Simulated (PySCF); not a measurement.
# C₃H₉NSi: electronic excitations at several levels of theory, part 2 of 2

PySCF 2.14.0. Atoms count from 0. Earlier steps stand in the parts before.

## Step 9: Excited states and response: CAM-B3LYP/def2-SVPD

The job: settings as JSON, then the geometry in Å.

```
{"job": {"kind": "uv", "xc": "CAM-B3LYP", "basis": "def2-SVPD", "ip": true}, "charge": 0, "multiplicity": 1}
Si     1.969199     0.789138     0.077345
N      0.818273    -0.400923     0.601805
C     -0.555715    -0.100511     0.840602
C     -1.602730    -1.053252     0.342600
C     -1.417247     0.273651    -0.331431
H      3.286228     0.091647    -0.022631
H      1.574208     1.334759    -1.256700
H      2.125736     1.964015     1.000320
H      1.169037    -1.172250     1.160441
H     -0.796771     0.416667     1.782374
H     -2.493545    -1.216659     0.954693
H     -1.239162    -1.935601    -0.190123
H     -0.940440     0.272807    -1.314824
H     -2.174129     1.049080    -0.189751
```

With the program's defaults for keys left out, this is: TDDFT CAM-B3LYP/def2-SVPD, vertical, gas phase, core orbitals frozen in the response.

Output:

```text
coarse grid: 11528 points
cycle   1  E = -463.5573505486  dE =  5.287e-01  |g| = 3.514e-01  |ddm| = 4.776e+00
cycle   2  E = -463.5624664959  dE = -5.116e-03  |g| = 3.500e-01  |ddm| = 9.428e-01
cycle   3  E = -463.5889104866  dE = -2.644e-02  |g| = 4.447e-02  |ddm| = 4.563e-01
cycle   4  E = -463.5892820723  dE = -3.716e-04  |g| = 2.279e-02  |ddm| = 9.687e-02
cycle   5  E = -463.5894081660  dE = -1.261e-04  |g| = 3.088e-03  |ddm| = 3.529e-02
cycle   6  E = -463.5894106973  dE = -2.531e-06  |g| = 3.900e-04  |ddm| = 8.107e-03
final grid: 104896 points
cycle   7  E = -463.6569731443  dE = -2.413e-05  |g| = 2.902e-03  |ddm| = 5.790e-02
cycle   8  E = -463.6569732680  dE = -1.237e-07  |g| = 3.000e-03  |ddm| = 9.459e-03
cycle   9  E = -463.6569753892  dE = -2.121e-06  |g| = 2.624e-04  |ddm| = 3.554e-03
cycle  10  E = -463.6569753993  dE = -1.012e-08  |g| = 1.820e-04  |ddm| = 7.257e-04
cycle  11  E = -463.6569754071  dE = -7.764e-09  |g| = 1.825e-05  |ddm| = 2.473e-04
cycle  12  E = -463.6569754072  dE = -1.138e-10  |g| = 4.009e-06  |ddm| = 6.653e-05
converged SCF energy = -463.6569754072

Static polarisability (au): isotropic 69.971, principal 62.530 66.283 81.101

Singlet excitations
state   eV       nm        f      main configurations
  1   6.2227    199.2   0.00909   H->L 0.80, H->L+1 0.12
  2   7.1375    173.7   0.01251   H->L+1 0.57, H->L+5 0.15, H->L 0.12
  3   7.3082    169.7   0.00704   H->L+2 0.30, H->L+5 0.24, H->L+1 0.20
  4   7.3548    168.6   0.00872   H->L+5 0.38, H->L+3 0.21, H->L+4 0.12
  5   7.4563    166.3   0.04359   H->L+4 0.55, H->L+3 0.27
  6   7.7218    160.6   0.03292   H->L+2 0.30, H->L+4 0.26, H->L+3 0.16
  7   7.8687    157.6   0.04968   H->L+6 0.88
  8   7.9236    156.5   0.01155   H-1->L 0.78, H-1->L+1 0.09
  9   8.4862    146.1   0.00688   H-1->L+2 0.29, H-2->L 0.21, H-1->L+3 0.15
 10   8.5257    145.4   0.00398   H->L+8 0.64, H-1->L+2 0.17

Triplet excitations (Tamm-Dancoff, eV): 5.9330 6.8939 7.1388 7.1730
Vertical ionisation energy (delta-SCF) = 8.9897 eV
```

Wall time 51 s (1 thread of Arm Neoverse V1, shared host); peak memory 0.9 GiB.

Key values: HOMO -8.25 eV, LUMO 1.27 eV; lowest singlet 6.22 eV.

## Step 10: Excited states and response: wB97X-D/def2-SVPD

Same as in step 9 but for these lines:

```diff
@@ -1,2 +1,2 @@
-{"job": {"kind": "uv", "xc": "CAM-B3LYP", "basis": "def2-SVPD", "ip": true}, "charge": 0, "multiplicity": 1}
+{"job": {"kind": "uv", "xc": "wB97X-D", "basis": "def2-SVPD", "ip": true}, "charge": 0, "multiplicity": 1}
 Si     1.969199     0.789138     0.077345
```

Method: TDDFT wB97X-D/def2-SVPD, vertical, gas phase, core orbitals frozen in the response.

Output:

```text
coarse grid: 11528 points
cycle   1  E = -463.5977639614  dE =  5.540e-01  |g| = 3.308e-01  |ddm| = 4.661e+00
cycle   2  E = -463.6097488583  dE = -1.198e-02  |g| = 2.859e-01  |ddm| = 8.996e-01
cycle   3  E = -463.6269328326  dE = -1.718e-02  |g| = 4.075e-02  |ddm| = 3.757e-01
cycle   4  E = -463.6273297857  dE = -3.970e-04  |g| = 1.775e-02  |ddm| = 1.167e-01
cycle   5  E = -463.6274099703  dE = -8.018e-05  |g| = 3.034e-03  |ddm| = 4.110e-02
cycle   6  E = -463.6274131621  dE = -3.192e-06  |g| = 5.408e-04  |ddm| = 1.573e-02
final grid: 104896 points
cycle   7  E = -463.6902655043  dE = -8.024e-05  |g| = 5.481e-03  |ddm| = 1.531e-01
cycle   8  E = -463.6902665233  dE = -1.019e-06  |g| = 5.448e-03  |ddm| = 2.101e-02
cycle   9  E = -463.6902727473  dE = -6.224e-06  |g| = 4.776e-04  |ddm| = 6.820e-03
cycle  10  E = -463.6902728104  dE = -6.309e-08  |g| = 2.320e-04  |ddm| = 2.059e-03
cycle  11  E = -463.6902728253  dE = -1.496e-08  |g| = 4.121e-05  |ddm| = 5.304e-04
cycle  12  E = -463.6902728261  dE = -7.313e-10  |g| = 1.072e-05  |ddm| = 1.605e-04
converged SCF energy = -463.6902728261

Static polarisability (au): isotropic 70.082, principal 62.589 66.366 81.292

Singlet excitations
state   eV       nm        f      main configurations
  1   6.3713    194.6   0.01012   H->L 0.81, H->L+1 0.12
  2   7.2748    170.4   0.00557   H->L+5 0.27, H->L+1 0.27, H->L+2 0.18
  3   7.4611    166.2   0.01393   H->L+1 0.49, H->L+4 0.16, H->L+5 0.14
  4   7.5789    163.6   0.00957   H->L+2 0.38, H->L+3 0.19, H->L+4 0.18
  5   7.7274    160.4   0.05356   H->L+4 0.32, H->L+5 0.28, H->L+3 0.28
  6   7.9698    155.6   0.02863   H->L+6 0.84
  7   8.0122    154.7   0.05863   H->L+3 0.30, H->L+2 0.20, H->L+5 0.14
  8   8.1556    152.0   0.01116   H-1->L 0.74, H-1->L+1 0.09
  9   8.6787    142.9   0.01529   H->L+7 0.39, H-2->L 0.27
 10   8.7078    142.4   0.00401   H-1->L+2 0.34, H->L+7 0.19, H->L+8 0.17

Triplet excitations (Tamm-Dancoff, eV): 6.1463 7.1239 7.2996 7.4543
Vertical ionisation energy (delta-SCF) = 8.9487 eV
```

Run time: 50 s. Hardware: 1 thread of Arm Neoverse V1, shared host; peak memory 0.84 GiB.

Key values: HOMO -8.75 eV, LUMO 2.18 eV; lowest singlet 6.37 eV.

## Step 11: TDDFT and polarisability: LC-wPBE/def2-SVPD

Same as in step 10 but for these lines:

```diff
@@ -1,2 +1,2 @@
-{"job": {"kind": "uv", "xc": "wB97X-D", "basis": "def2-SVPD", "ip": true}, "charge": 0, "multiplicity": 1}
+{"job": {"kind": "uv", "xc": "LC-wPBE", "basis": "def2-SVPD", "ip": true}, "charge": 0, "multiplicity": 1}
 Si     1.969199     0.789138     0.077345
```

Level: TDDFT LC-wPBE/def2-SVPD, vertical, gas phase, core orbitals frozen in the response.

Output:

```text
coarse grid: 11528 points
cycle   1  E = -463.4526233995  dE =  6.393e-01  |g| = 3.252e-01  |ddm| = 4.625e+00
cycle   2  E = -463.4739482367  dE = -2.132e-02  |g| = 2.245e-01  |ddm| = 7.965e-01
cycle   3  E = -463.4840478718  dE = -1.010e-02  |g| = 5.045e-02  |ddm| = 3.373e-01
cycle   4  E = -463.4847271600  dE = -6.793e-04  |g| = 1.345e-02  |ddm| = 1.272e-01
cycle   5  E = -463.4847725880  dE = -4.543e-05  |g| = 3.815e-03  |ddm| = 3.610e-02
cycle   6  E = -463.4847769402  dE = -4.352e-06  |g| = 7.114e-04  |ddm| = 1.339e-02
final grid: 104896 points
cycle   7  E = -463.5594136196  dE = -2.386e-05  |g| = 4.278e-03  |ddm| = 6.589e-02
cycle   8  E = -463.5594156297  dE = -2.010e-06  |g| = 3.675e-03  |ddm| = 1.264e-02
cycle   9  E = -463.5594186702  dE = -3.041e-06  |g| = 3.342e-04  |ddm| = 4.589e-03
cycle  10  E = -463.5594187006  dE = -3.036e-08  |g| = 1.851e-04  |ddm| = 9.830e-04
cycle  11  E = -463.5594187176  dE = -1.700e-08  |g| = 2.725e-05  |ddm| = 4.596e-04
cycle  12  E = -463.5594187181  dE = -5.130e-10  |g| = 7.582e-06  |ddm| = 1.504e-04
converged SCF energy = -463.5594187181

Static polarisability (au): isotropic 68.189, principal 61.094 64.733 78.740

Singlet excitations
state   eV       nm        f      main configurations
  1   6.7637    183.3   0.00910   H->L 0.51, H->L+1 0.32
  2   7.6914    161.2   0.00852   H->L+5 0.65, H->L 0.09, H->L+2 0.08
  3   7.9281    156.4   0.00828   H->L+1 0.19, H->L 0.16, H->L+5 0.13
  4   8.0868    153.3   0.01895   H->L+1 0.23, H->L+2 0.20, H->L+3 0.18
  5   8.2068    151.1   0.05100   H->L+4 0.67, H->L+3 0.14
  6   8.4490    146.7   0.03117   H->L+6 0.78
  7   8.5539    144.9   0.06637   H->L+3 0.27, H->L+2 0.21, H->L+8 0.14
  8   8.6921    142.6   0.00925   H-1->L 0.47, H-1->L+1 0.28, H-1->L+4 0.12
  9   9.1183    136.0   0.01649   H->L+8 0.43, H-2->L 0.10
 10   9.1389    135.7   0.02682   H-3->L+1 0.33, H-3->L 0.25, H-3->L+2 0.12

Triplet excitations (Tamm-Dancoff, eV): 6.3946 7.3744 7.5996 7.7107
Vertical ionisation energy (delta-SCF) = 9.1372 eV
```

Wall time 67 s (1 thread of Arm Neoverse V1, shared host); peak memory 0.81 GiB.

In short: HOMO -9.60 eV, LUMO 2.32 eV; lowest singlet 6.76 eV.

## Step 12: TDDFT and polarisability: PBE0/6-31G*

Same as in step 11 but for these lines:

```diff
@@ -1,2 +1,2 @@
-{"job": {"kind": "uv", "xc": "LC-wPBE", "basis": "def2-SVPD", "ip": true}, "charge": 0, "multiplicity": 1}
+{"job": {"kind": "uv", "xc": "PBE0", "basis": "6-31G*"}, "charge": 0, "multiplicity": 1}
 Si     1.969199     0.789138     0.077345
```

Method: TDDFT PBE0/6-31G*, vertical, gas phase, core orbitals frozen in the response.

Output:

```text
coarse grid: 11528 points
cycle   1  E = -463.6059921844  dE =  4.612e-01  |g| = 3.999e-01  |ddm| = 3.244e+00
cycle   2  E = -463.5864083703  dE =  1.958e-02  |g| = 4.987e-01  |ddm| = 8.684e-01
cycle   3  E = -463.6459622768  dE = -5.955e-02  |g| = 4.981e-02  |ddm| = 5.128e-01
cycle   4  E = -463.6463728809  dE = -4.106e-04  |g| = 2.724e-02  |ddm| = 6.923e-02
cycle   5  E = -463.6465513721  dE = -1.785e-04  |g| = 2.534e-03  |ddm| = 2.605e-02
cycle   6  E = -463.6465528911  dE = -1.519e-06  |g| = 4.649e-04  |ddm| = 3.269e-03
final grid: 104896 points
cycle   7  E = -463.5953362111  dE = -1.971e-05  |g| = 7.178e-03  |ddm| = 1.835e-02
cycle   8  E = -463.5953290416  dE =  7.170e-06  |g| = 9.117e-03  |ddm| = 1.592e-02
cycle   9  E = -463.5953496436  dE = -2.060e-05  |g| = 6.981e-04  |ddm| = 8.921e-03
cycle  10  E = -463.5953497514  dE = -1.078e-07  |g| = 1.968e-04  |ddm| = 7.917e-04
cycle  11  E = -463.5953497601  dE = -8.655e-09  |g| = 2.422e-05  |ddm| = 1.841e-04
cycle  12  E = -463.5953497602  dE = -1.467e-10  |g| = 6.199e-06  |ddm| = 4.440e-05
converged SCF energy = -463.5953497602

Static polarisability (au): isotropic 57.499, principal 50.484 53.893 68.120

Singlet excitations
state   eV       nm        f      main configurations
  1   6.2701    197.7   0.01934   H->L 0.98
  2   7.4444    166.5   0.00285   H->L+1 0.97
  3   7.9258    156.4   0.01015   H-1->L 0.60, H->L+2 0.37
  4   7.9906    155.2   0.06834   H->L+2 0.55, H-1->L 0.38
  5   8.3966    147.7   0.02712   H->L+5 0.63, H->L+4 0.19, H->L+3 0.13
  6   8.5354    145.3   0.00335   H-2->L 0.53, H->L+3 0.28, H->L+4 0.13
  7   8.6111    144.0   0.03045   H-2->L 0.39, H->L+4 0.36, H->L+3 0.21
  8   8.8642    139.9   0.01549   H->L+3 0.34, H->L+4 0.29, H->L+5 0.28
  9   9.0324    137.3   0.00608   H-3->L 0.58, H-1->L+1 0.37
 10   9.1370    135.7   0.01266   H-1->L+1 0.50, H-3->L 0.35

Triplet excitations (Tamm-Dancoff, eV): 5.8834 7.2652 7.3919 7.7381
```

Wall time 10 s (1 thread of Arm Neoverse V1, shared host); peak memory 0.55 GiB.

This run: HOMO -6.58 eV, LUMO 1.15 eV; lowest singlet 6.27 eV.

## Step 13: Comparing the runs: electronic excitations

Excitations and ground-state properties, with basis size and wall time:

| run | lowest singlet (eV) | brightest (eV) | f | gap (eV) | α (Å³) | μ (D) | functions | time |
| --- | --- | --- | --- | --- | --- | --- | --- | --- |
| HF/def2-SVPD | 7.42 | 9.41 | 0.106 | 12.70 | 9.72 | 1.05 | 176 | 18 s |
| LDA/def2-SVPD | 5.27 | 6.54 | 0.040 | 5.19 | 11.14 | 1.07 | 176 | 34 s |
| PBE/def2-SVPD | 5.34 | 6.49 | 0.030 | 5.27 | 10.92 | 1.08 | 176 | 47 s |
| B3LYP/def2-SVPD | 5.85 | 6.89 | 0.039 | 6.91 | 10.56 | 1.06 | 176 | 43 s |
| PBE0/def2-SVPD | 6.03 | 7.17 | 0.045 | 7.38 | 10.48 | 1.06 | 176 | 43 s |
| BHandHLYP/def2-SVPD | 6.52 | 8.20 | 0.058 | 9.26 | 10.14 | 1.03 | 176 | 45 s |
| CAM-B3LYP/def2-SVPD | 6.22 | 7.87 | 0.050 | 9.52 | 10.37 | 1.04 | 176 | 51 s |
| wB97X-D/def2-SVPD | 6.37 | 8.01 | 0.059 | 10.93 | 10.39 | 1.07 | 176 | 50 s |
| LC-wPBE/def2-SVPD | 6.76 | 8.55 | 0.066 | 11.92 | 10.10 | 1.06 | 176 | 67 s |
| PBE0/6-31G* | 6.27 | 7.99 | 0.068 | 7.73 | 8.52 | 1.10 | 92 | 10 s |

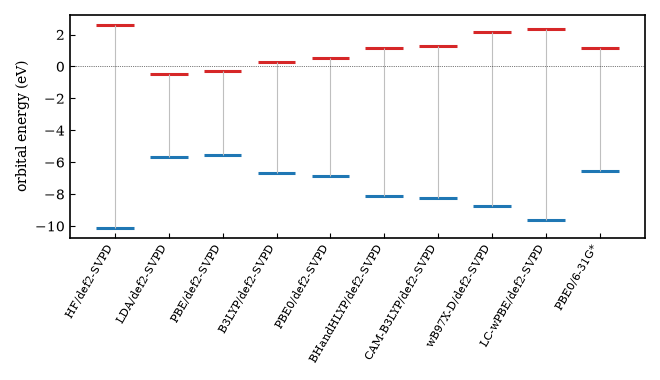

HOMO (blue) and LUMO (red) run by run.

## Step 14: Summary of results

This closing draws on all 2 parts.

```
                                quantity                        value
                             point group                           C1
    rotational constants (main isotopes)        10.91, 2.13, 1.96 GHz
           lowest singlet (HF/def2-SVPD)  7.42 eV (167 nm), f = 0.008
brightest single state of those computed  state 8, 9.41 eV, f = 0.106
                          lowest triplet                      6.96 eV
       vertical ionisation energy (ΔSCF)                      7.93 eV
             range of the lowest singlet              5.27 to 7.42 eV
```

Single values in the summary come from the first run of each kind that ended normally (HF/def2-SVPD), which need not be the best level. Over 16 steps the energy fell by 0.249 eV; of the close pairs, Si0–H5 changed most, 1.429 to 1.494 Å. No frequency check was run at this level, so the end point may be a saddle. The first singlet state (HOMO→LUMO 0.29, HOMO→LUMO+1 0.28) lies at 7.42 eV and is weak; of the 10 states computed, the strongest absorption comes from state 8 at 9.41 eV. The lowest triplet lies 0.46 eV below the lowest singlet (triplets in Tamm-Dancoff, singlets in full TDDFT). At HF/def2-SVPD, the highest states lie near or above the ionisation energy, where they hang on the basis. ΔSCF puts the ionisation energy at 7.93 eV, 2.18 eV below −ε(HOMO). The lowest singlet runs from 5.27 eV (LDA/def2-SVPD) to 7.42 eV (HF/def2-SVPD), while the orbital gap spans 5.19 to 12.70 eV. The lowest state need not be the same one in every run. The runs solved for a few states only, so the brightest column depends on that window.
